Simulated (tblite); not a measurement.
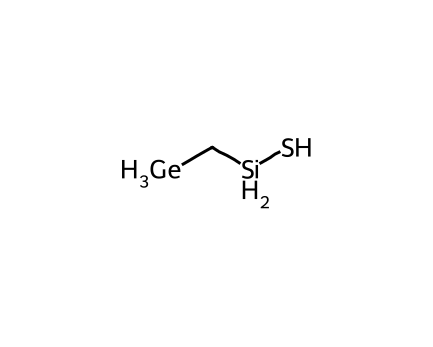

(Drawn from a calculation with tblite.)

Skeletal drawing of a molecule.

**Give its SMILES.**

S[SiH2][CH2][GeH3]

**What is the molecular formula?**

CH8GeSSi.

**An optimisation with GFN2-xTB gave a structure of which point group?**

C1. Other conformers may differ.

Cost: the GFN2-xTB harmonic vibrations run behind this (12 atoms in its input) took 0.56 s (wall time) on one thread of Arm Neoverse N1, with a peak memory of 0.18 GiB. The host was shared with other jobs.
